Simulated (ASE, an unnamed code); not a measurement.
**What do other settings change for Σ5 (001) twist boundary in a YSe-LaSe solid solution (80 atoms)?**

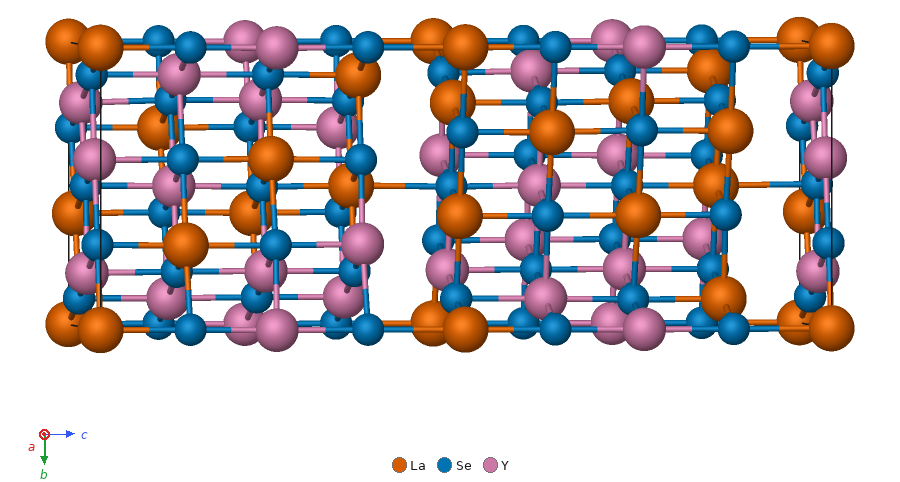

The cell (lanthanum orange, selenium blue, yttrium pink). Some periodic images of atoms are drawn too.

The cell holds 80 atoms: 18 La, 40 Se and 22 Y. Cell: a = 9.271 Å, b = 9.271 Å, c = 24.155 Å, α = 90.0°, β = 90.0°, γ = 90.0°. It derives from YSe and LaSe. Rock-salt YSe lattice (a = 5.8638 Å, the value set for the mixture); two grains turned against each other by 36.87 deg about [001]; 1 x 1 coincidence cells, 2 lattice periods a grain, two boundaries a cell, upper grain shifted by [0, 0] of the boundary cell and opened by 0.35 Å, no atom removed; 18 of 40 Y sites given to La at random (lattice constant by Vegard's rule between YSe and LaSe); not relaxed, displaced by a Gaussian of 0.02 Å. Regions: lower grain, 40 atoms (8 La, 20 Se and 12 Y); upper grain, 40 atoms (10 La, 20 Se and 10 Y).

Geometry: as built.

Reference run: Kohn-Sham DFT, PBE, PAW (set soft_2, large core), plane waves (unnamed code), cutoff 420 eV, k-mesh 2×2×1, gaussian smearing of 0.05 eV.

```
r.m.s. force component                           : 0.4067 eV/Å
pressure                                         : 1.808 GPa
spacing of highest filled and lowest empty level : 0.0213 eV
SCF cycles                                       : 14
time                                             : 7.2 min on 4 threads of AMD EPYC 7R43, shared host
```

Variants, in no order:
A. functional revPBE
B. cutoff 350 eV
C. support functions low
D. Γ point alone

**Question.** Rank the variants by how far their forces lie from the reference's, least first.

B, C, A, D.

```csv
variant,"Δ force, r.m.s. (meV/Å)",share of r.m.s. force (%)
B. cutoff 350 eV,0.228,0.0562
C. support functions low,0.478,0.118
A. functional revPBE,7.83,1.93
D. Γ point alone,91.8,22.6
```

[Logs are printed without paths, hosts, clocks, repeated set-up lines and the standing remarks that a program may print on its own settings, such as how far it seeks lower states.]

[Hosts, paths, dates, database ids (printed as entryN), source tags and the programs' standing remarks are cut or masked in the printed files.]
